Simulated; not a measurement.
# Current across vacuum gaps: Nb(100) / 4.0 Å vacuum / Nb(100) and others

Aim: how fast does the conductance fall with the vacuum gap, starting from Nb(100) / 4.0 Å vacuum / Nb(100)?

Calculated with an electronic-structure code; plane-wave DFT, PBE, PAW files; density and current solved under bias between two reservoirs (Landauer), atoms on ideal sites; PAW set soft_1.

### Step 1. Starting point

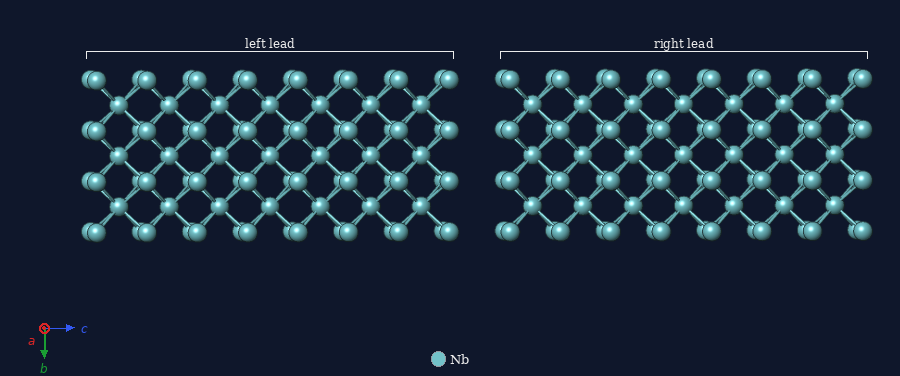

The starting structure, seen from the side, with the c axis across the page (niobium teal). 1×3×1 cells are drawn. Some periodic images of atoms are drawn too.

The cell holds 30 atoms: 30 Nb. Its edges and angles: a = 3.306 Å, b = 3.306 Å, c = 64.288 Å, α = 90.0°, β = 90.0°, γ = 90.0°. It derives from Nb. Regions: left lead, 15 atoms (15 Nb); right lead, 15 atoms (15 Nb). Vacuum lies along c.

### Step 2. The sweep at 4.0 Å

The density is solved on a 6×6 mesh with one point along the slab's normal, since vacuum closes the cell; the transmission takes a finer 14×14 mesh, because tunnelling weighs small parts of the zone. The current is taken at 300 K, and the energy step of 0.036 eV resolves that Fermi function; the density is filled with the wider smearing of 0.1 eV, which the coarser mesh needs. The outer part of each lead acts as a reservoir.

The input, input.yaml:

```yaml
crystal:
  lattice:
    - [3.3063, 0.0, 0.0]
    - [0.0, 3.3063, 0.0]
    - [0.0, 0.0, 64.2882]
  atoms:
    - { symbol: Nb, position: [0.0, 0.0, 0.1088846787] }
    - { symbol: Nb, position: [0.5, 0.5, 0.134599351] }
    - { symbol: Nb, position: [0.0, 0.0, 0.1603140234] }
    - { symbol: Nb, position: [0.5, 0.5, 0.1860286958] }
    - { symbol: Nb, position: [0.0, 0.0, 0.2117433681] }
    - { symbol: Nb, position: [0.5, 0.5, 0.2374580405] }
    - { symbol: Nb, position: [0.0, 0.0, 0.2631727129] }
    - { symbol: Nb, position: [0.5, 0.5, 0.2888873852] }
    - { symbol: Nb, position: [0.0, 0.0, 0.3146020576] }
    - { symbol: Nb, position: [0.5, 0.5, 0.34031673] }
    - { symbol: Nb, position: [0.0, 0.0, 0.3660314023] }
    - { symbol: Nb, position: [0.5, 0.5, 0.3917460747] }
    - { symbol: Nb, position: [0.0, 0.0, 0.4174607471] }
    - { symbol: Nb, position: [0.5, 0.5, 0.4431754194] }
    - { symbol: Nb, position: [0.0, 0.0, 0.4688900918] }
    - { symbol: Nb, position: [0.0, 0.0, 0.5311099082] }
    - { symbol: Nb, position: [0.5, 0.5, 0.5568245806] }
    - { symbol: Nb, position: [0.0, 0.0, 0.5825392529] }
    - { symbol: Nb, position: [0.5, 0.5, 0.6082539253] }
    - { symbol: Nb, position: [0.0, 0.0, 0.6339685977] }
    - { symbol: Nb, position: [0.5, 0.5, 0.65968327] }
    - { symbol: Nb, position: [0.0, 0.0, 0.6853979424] }
    - { symbol: Nb, position: [0.5, 0.5, 0.7111126148] }
    - { symbol: Nb, position: [0.0, 0.0, 0.7368272871] }
    - { symbol: Nb, position: [0.5, 0.5, 0.7625419595] }
    - { symbol: Nb, position: [0.0, 0.0, 0.7882566319] }
    - { symbol: Nb, position: [0.5, 0.5, 0.8139713042] }
    - { symbol: Nb, position: [0.0, 0.0, 0.8396859766] }
    - { symbol: Nb, position: [0.5, 0.5, 0.865400649] }
    - { symbol: Nb, position: [0.0, 0.0, 0.8911153213] }
kpoints:
  mp_grid: { grid: [6, 6, 1] }
hamiltonian:
  xc: pbe
  pseudopotentials: { kind: paw, paw: { folder: soft_1 } }
scf:
  occupations: { method: fermi_dirac, width: 0.1 }
  max_iter: 80
output:
  current_voltage:
    leads: [[6, 8], [21, 23]]
    bias: [0.4, 0.8]
    kmesh: [14, 14]
    de: 0.036
    electrode_ends: [14, 15]
  write_potential: true
  write_density: true
  volumetric_format: npy
  elf: true
```

Command:

```
$ dft run input.yaml --threads 4 --pin off --max-ram 15360MiB --backend cpu --events-out ev --progress --plain --runs-dir out
```

Numbers of over 12 decimals in the logs are rounded to 6 here.

The log of the run:

```text
Engine: dft, aarch64-unknown-linux-gnu
Pseudopotentials: kind: paw
Pseudopotential: Nb, paw, valence charge 13, recommended cutoff 420 eV (normal), soft_1/Nb.paw
Functional definition: PBE
  parameter kappa = 0.804
  parameter beta = 0.066725
  exchange = pbe_x(kappa = kappa, mu = beta*pi^2/3)
  correlation = pbe_c(beta = beta)
Crystal: 30 atoms, lattice volume = 702.774 Å³
Basis set: ecut = 420 eV, 13903 PW (Γ)
Bands: 234, of which v1, the nominal top of the filled ones, is band 195 counted from 1 (194 counted from 0)
Symmetry: 16 space group operations
Space group: P4/mmm (ITA 123), of the structure as read, at distance tolerance 8.9e-5 Å
k-points: 10 of 36
Non-local potential: Nb, projectors of the file, l = 0: 3, l = 1: 2, l = 2: 2, l = 3: 1
PAW form: soft (Blöchl's): semilocal exchange-correlation on the pseudo side does not see the compensation charge
PAW one-centre angular grid: Nb, 590 points (default); XC on 64 Gauss nodes
Initial density: superposition of atomic densities (neutral atoms: chi_scale 0, normalization atom)
Initial wavefunctions: pseudopotential atomic-orbital guess
Functional: x = pbe(κ = 0.804, μ = 0.219515), c = pbe(β = 0.066725)
SCF iter   1: F=—  HF=-136589.318464 eV  |F-HF|=—  |Δ(HF+E_count)|=         —  Δρ=7.96e-2  dr2=7.91e2  ethr=3.10e-3  ⟨swp⟩=8.0  Hψ=10481  notcnv=0
preconditioner: auto → LDOS  [metal: Δε(μ)=0.015 eV  Ē_g=3.860 eV  σ=0.100 eV  W_gap=0.04  n_scr=182 (ndim 8)  ℏωp=17.2 eV  f_vac=0.173  D(μ)=29.34/eV (n_scr^D=264)  β→1.0]
SCF iter   2: F=—  HF=-136581.104033 eV  |F-HF|=—  |Δ(HF+E_count)|=    8.21e0  Δρ=8.64e-2  dr2=2.02e3  ethr=3.10e-3  ⟨swp⟩=12.0  Hψ=14152  notcnv=0  defer=44  recentre
SCF iter   3: F=—  HF=-136569.191894 eV  |F-HF|=—  |Δ(HF+E_count)|=    1.19e1  Δρ=4.07e-2  dr2=2.87e2  ethr=3.10e-3  ⟨swp⟩=9.5  Hψ=9359  notcnv=0  defer=10
SCF iter   4: F=—  HF=-136564.058547 eV  |F-HF|=—  |Δ(HF+E_count)|=    5.13e0  Δρ=6.54e-3  dr2=1.49e1  ethr=3.10e-3  ⟨swp⟩=6.9  Hψ=5446  notcnv=0  defer=16
SCF iter   5: F=—  HF=-136563.831121 eV  |F-HF|=—  |Δ(HF+E_count)|=   2.27e-1  Δρ=2.63e-3  dr2=9.69e-1  ethr=3.10e-3  ⟨swp⟩=2.4  Hψ=2940  notcnv=0  defer=14
SCF iter   6: F=—  HF=-136563.792673 eV  |F-HF|=—  |Δ(HF+E_count)|=   3.84e-2  Δρ=1.24e-3  dr2=7.07e-1  ethr=2.49e-4  ⟨swp⟩=2.8  Hψ=3271  notcnv=0  defer=16
SCF iter   7: F=—  HF=-136563.789853 eV  |F-HF|=—  |Δ(HF+E_count)|=   2.82e-3  Δρ=7.90e-4  dr2=3.20e-1  ethr=1.81e-4  ⟨swp⟩=1.7  Hψ=2423  notcnv=0  defer=16
SCF iter   8: F=—  HF=-136563.785662 eV  |F-HF|=—  |Δ(HF+E_count)|=   4.19e-3  Δρ=2.99e-4  dr2=2.58e-2  ethr=8.21e-5  ⟨swp⟩=1.9  Hψ=2730  notcnv=0  defer=16
SCF iter   9: F=—  HF=-136563.785214 eV  |F-HF|=—  |Δ(HF+E_count)|=   4.48e-4  Δρ=6.33e-5  dr2=1.47e-3  ethr=6.60e-6  ⟨swp⟩=2.0  Hψ=2895  notcnv=0  defer=16
SCF iter  10: F=—  HF=-136563.785338 eV  |F-HF|=—  |Δ(HF+E_count)|=   1.24e-4  Δρ=3.20e-5  dr2=8.50e-5  ethr=3.77e-7  ⟨swp⟩=2.6  Hψ=3060  notcnv=0  defer=5
SCF iter  11: F=—  HF=-136563.786478 eV  |F-HF|=—  |Δ(HF+E_count)|=   1.14e-3  Δρ=1.35e-5  dr2=2.79e-5  ethr=2.18e-8  ⟨swp⟩=2.1  Hψ=3535  notcnv=0  defer=5
SCF iter  12: F=—  HF=-136563.786478 eV  |F-HF|=—  |Δ(HF+E_count)|=   2.05e-7  Δρ=3.25e-6  dr2=5.87e-7  ethr=7.14e-9  ⟨swp⟩=1.5  Hψ=2399  notcnv=0  defer=5
SCF iter  13: F=-136563.786478 eV  HF=-136563.786478 eV  |F-HF|=3.57e-8  |Δ(HF+E_count)|=   7.09e-8  Δρ=1.33e-6  dr2=4.46e-8  ethr=2.56e-11  ⟨swp⟩=31.0  Hψ=10602  notcnv=0
SCF 1 converged in 13 iterations: F = -136563.786478 eV  dr2 = 4.46e-8
  greatest PAW one-centre occupation: 0.998 electrons in one spin orbital (limit 2), on the Nb atom at site 16 (counted from 0), in its partial waves of l = 0
bias +0 V, iteration  1: dr2 2.10e-1 eV, mean Fermi level 12.9888 eV
bias +0 V, iteration  2: dr2 1.84e-3 eV, mean Fermi level 12.9885 eV
bias +0 V, iteration  3: dr2 2.86e-4 eV, mean Fermi level 12.9892 eV
bias +0 V, iteration  4: dr2 1.45e-5 eV, mean Fermi level 12.9892 eV
bias +0 V, iteration  5: dr2 1.53e-6 eV, mean Fermi level 12.9893 eV
bias +0 V, iteration  6: dr2 4.55e-8 eV, mean Fermi level 12.9893 eV
bias +0.4 V, iteration  1: dr2 7.49e2 eV, mean Fermi level 12.9977 eV
bias +0.4 V, iteration  2: dr2 3.85e1 eV, mean Fermi level 12.9859 eV
bias +0.4 V, iteration  3: dr2 1.13e0 eV, mean Fermi level 12.9891 eV
bias +0.4 V, iteration  4: dr2 1.45e-2 eV, mean Fermi level 12.9879 eV
bias +0.4 V, iteration  5: dr2 2.57e-4 eV, mean Fermi level 12.9878 eV
bias +0.4 V, iteration  6: dr2 4.73e-5 eV, mean Fermi level 12.9876 eV
bias +0.4 V, iteration  7: dr2 5.73e-6 eV, mean Fermi level 12.9876 eV
bias +0.4 V, iteration  8: dr2 4.45e-7 eV, mean Fermi level 12.9875 eV
bias +0.4 V, iteration  9: dr2 1.02e-7 eV, mean Fermi level 12.9875 eV
bias +0.4 V, iteration 10: dr2 4.56e-9 eV, mean Fermi level 12.9875 eV
bias +0.8 V, iteration  1: dr2 1.23e0 eV, mean Fermi level 12.9828 eV
bias +0.8 V, iteration  2: dr2 1.36e-1 eV, mean Fermi level 12.9810 eV
bias +0.8 V, iteration  3: dr2 2.07e-2 eV, mean Fermi level 12.9811 eV
bias +0.8 V, iteration  4: dr2 7.82e-4 eV, mean Fermi level 12.9808 eV
bias +0.8 V, iteration  5: dr2 3.64e-5 eV, mean Fermi level 12.9809 eV
bias +0.8 V, iteration  6: dr2 2.94e-6 eV, mean Fermi level 12.9809 eV
bias +0.8 V, iteration  7: dr2 1.93e-7 eV, mean Fermi level 12.9809 eV
bias +0.8 V, iteration  8: dr2 1.08e-7 eV, mean Fermi level 12.9809 eV
bias +0.8 V, iteration  9: dr2 3.24e-9 eV, mean Fermi level 12.9809 eV
transmission: 155 of 1548 steps passed
transmission: 311 of 1548 steps passed
[...]
transmission: 1548 of 1548 steps passed
WARN: The output density's exchange-correlation potential varies sharply where the density is thin. Do not read a vacuum level from v_tot or v_xc, or from such a field of the output density. On a cell that repeats whose density bears no net charge and no dipole along the vacuum's axis use v_es (v_loc + v_h of the components); under efield.dipole_correction with no amplitude use v_es + v_field, which holds any externa [...]
SCF converged after 13 iterations
Free energy (F): -136563.786478 eV
Harris-Foulkes:  -136563.786478 eV  (|F-HF|=3.57e-8)
Internal energy: -136562.464793 eV  (E = F + TS)
E sigma→0 (E₀):  -136563.125636 eV
Entropy (-TS):   -1.321685 eV (-44.056 meV/atom)
Fermi energy:    12.984216 eV
--- Per-component energies (eV) ---
  E_band       = -3933.512668
  E_kinetic    = 11174.175395
  E_local      = -441478.963994  (includes V_loc(G=0)·N_el)
  E_nonlocal   = 2852.929271
  E_hartree    = 216528.536894
  E_xc         = -4960.846243
  E_vxc        = -6004.716385  (∫ρ·V_xc dr)
  E_paw        = -92466.537425  (= ΣΔE_a)
  E_vpaw       = -3533.900386  (= ΣTr[D̂ρ^β])
  E_aug_tail   = 0.001204  (compensation charges beyond the density's cutoff)
  E_ewald      = 171788.240105
  E_smearing   = -1.321685  (= −TS)
  E_closure    = -0.000000  (closes the sum)
  Σ components = -136563.786478   (vs F -136563.786478, Δ=0.00e0)
--- Band table (eV; the first three rows and the last of 10) ---
  k-point 0: bands = [... 191 lower, 13.3136, 13.3136, 13.3432, 13.3433, 13.4058, 13.4058, 13.4159, 13.4159, ... 35 higher]
  k-point 1: bands = [... 191 lower, 13.0417, 13.0468, 13.1149, 13.1266, 13.2264, 13.2332, 13.3391, 13.3410, ... 35 higher]
  k-point 2: bands = [... 191 lower, 13.1279, 13.1903, 13.1928, 13.1961, 13.2188, 13.2426, 13.3076, 13.3370, ... 35 higher]
  k-point 9: bands = [... 191 lower, 13.1589, 13.2048, 13.2048, 13.7190, 13.7190, 13.7740, 13.7740, 14.3076, ... 35 higher]
--- Current–voltage curve ---
  leads      : [6, 8] from 7.00 to 30.14 and [21, 23] from 34.14 to 57.29 Å, reservoirs outside 21.73 and 42.56
  electrodes : end at 30.14 and 34.14 Å
  density    : 398 bands, filled at a thermal energy of 1.000e-1 eV; current at 300 K
  bias (V)   current (A)   every other point   every other energy   edges, levels   drop (V)   electrons moved   misfit (meV)   iterations
        +0      0.0000e0            0.0000e0             0.0000e0        0.0000e0     +0.000            0.00e0           55.5   6
      +0.4     1.3114e-5           1.2179e-5            1.3138e-5       7.6177e-8     +0.339           3.34e-3           63.2   10
      +0.8     1.5903e-5           1.4427e-5            1.5902e-5       5.9007e-7     +0.702           4.06e-3           78.4   9
  At 0 V the conductance is 4.2530e-5 S, 3.8905e14 S/m².
```

Run time: 23 min. Hardware: 4 threads of Arm Neoverse V1, shared host; peak memory 7.8 GiB; 83 min of CPU time.

Numbers from this step:

```
free energy                               : -136563.7865 eV
energy at zero smearing                   : -136563.1256 eV
Fermi energy                              : 12.98 eV
conductance at 0 V                        : 3.89e14 S/m²
conductance at 0 V per cell               : 0.5489 G₀
current at 0.4 V                          : 1.31e-5 A
voltage drop at 0.4 V                     : 0.3394 V
current at 0.8 V                          : 1.59e-5 A
voltage drop at 0.8 V                     : 0.7016 V
cell area                                 : 10.93 Å²
I/V at the lowest positive bias, per cell : 0.4231 G₀
```

Cell area 10.932 Å². Table of current through one cell, I by bias:

```csv
bias (V),"current through one cell, I (μA)"
0.000,0
0.400,13.1
0.800,15.9
```

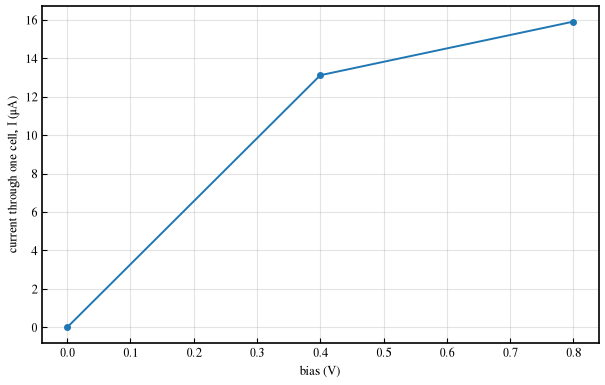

Current through one cell, I, plotted against bias.

Curves for up to five of the biases; the window between the two Fermi levels is ±V/2. Table of transmission per spin, zone mean by energy, zero at the mean Fermi level; read off at these points:

```csv
energy (eV),0 V,0.4 V,0.8 V
-0.684,-,-,0.180
-0.540,-,-,0.194
-0.396,-,0.286,0.185
-0.216,0.514,0.341,0.224
-0.072,0.554,0.478,0.215
0.000,0.545,0.471,0.227
0.036,0.566,0.482,0.310
0.072,0.531,0.463,0.337
0.216,0.389,0.335,0.330
0.252,0.407,0.319,0.292
0.396,-,0.282,0.255
0.540,-,-,0.200
0.684,-,-,0.244
```

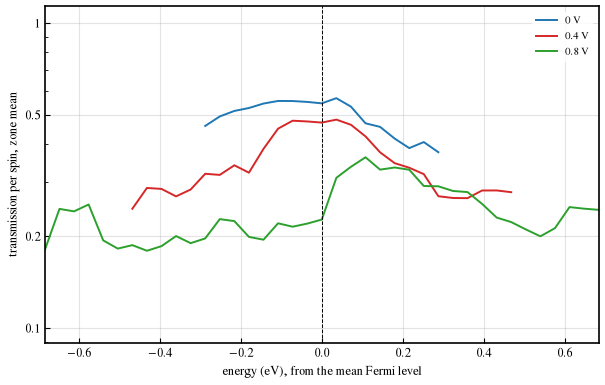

Transmission per spin, zone mean, plotted against energy.

Open channels of the leads at 0 V, zone mean against energy, zero at the Fermi level:

```csv
energy (eV),channels left,channels right
-0.288,3.34,3.34
-0.252,3.34,3.34
-0.216,3.18,3.18
-0.180,3.06,3.06
-0.144,2.89,2.89
-0.108,2.87,2.87
-0.072,2.85,2.85
-0.036,2.83,2.83
0.000,2.71,2.71
0.036,2.57,2.57
0.072,2.57,2.57
0.108,2.48,2.48
0.144,2.32,2.32
0.180,2.16,2.16
0.216,1.97,1.97
0.252,1.93,1.93
0.288,1.73,1.73
```

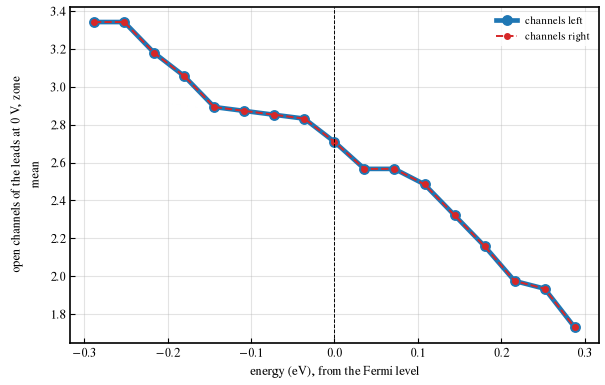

Open channels of the leads at 0 V, zone mean, plotted against energy.

The Hartree potential energy less that at 0 V, planar mean by z:

```csv
z (Å),0.4 V (eV),0.8 V (eV)
5,0.196,0.388
10,0.198,0.391
15,0.191,0.381
20,0.170,0.346
25,0.163,0.328
30,0.153,0.322
35,-0.129,-0.245
40,-0.177,-0.373
45,-0.183,-0.387
50,-0.197,-0.401
55,-0.201,-0.408
60,-0.180,-0.363
```

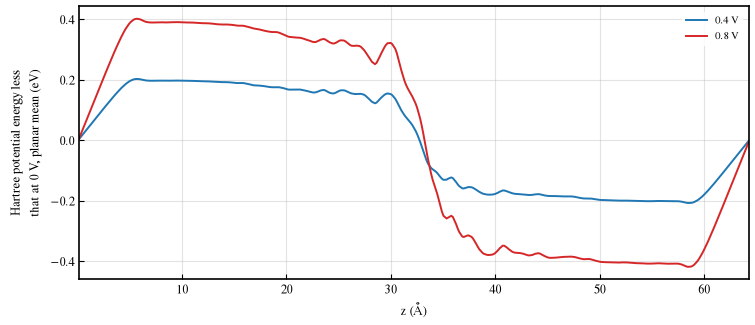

Hartree potential energy less that at 0 V, planar mean, plotted against z.

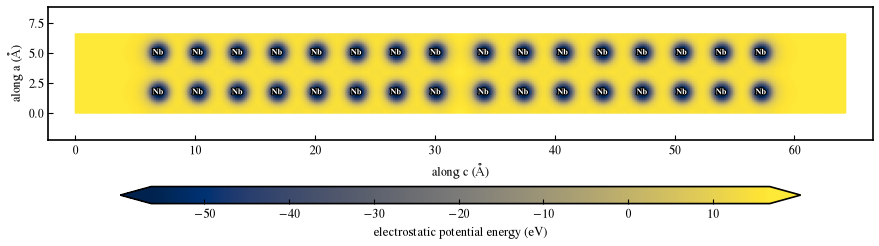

Electrostatic potential energy in the ca plane at fractional y = 0.000, with atoms of Nb within 0.2 Å of it. With pseudopotentials it is smooth inside the atoms' cores, unlike the true potential. The map starts off the cell's origin, so that atoms lie inside it.

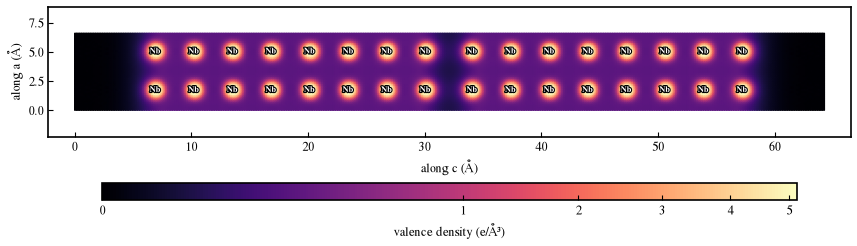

Valence density in the ca plane at fractional y = 0.000, with atoms of Nb within 0.2 Å of it. It is the smooth field of the valence electrons, not physical close to the nuclei. The map starts off the cell's origin, so that atoms lie inside it. The colour scale is stretched toward low values.

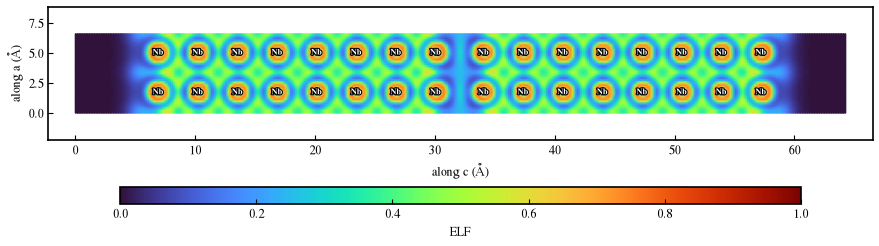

ELF in the ca plane at fractional y = 0.000, with atoms of Nb within 0.2 Å of it. It is the smooth field of the valence electrons, not physical close to the nuclei. The map starts off the cell's origin, so that atoms lie inside it.

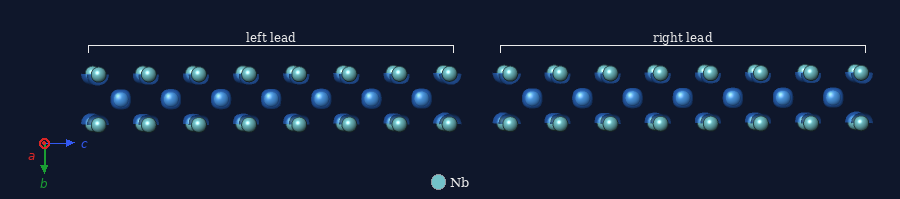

Surface of ELF = 0.69.

I/V at 0.4 V is 0.4231 G0 per cell. The conductance at 0 V is 1.3 times that: the 0 V transmission averaged over ±0.2 eV is 0.52; the step from there to 0.42 is the change of the transmission under bias.

By hand: at 0.8 V the transmission averages 0.257 per spin between −V/2 and V/2, so I ≈ G0 T V = 7.748×10⁻⁵ S × 0.257 × 0.8 V = 1.6e-5 A, against 1.6e-5 A from the program's sum.

(Continued in part 2 of 2.)

[Logs are printed without paths, hosts, clocks, repeated set-up lines and the standing remarks that a program may print on its own settings, such as how far it seeks lower states.]

[Hosts, paths, dates, database ids (printed as entryN), source tags and the programs' standing remarks are cut or masked in the printed files.]
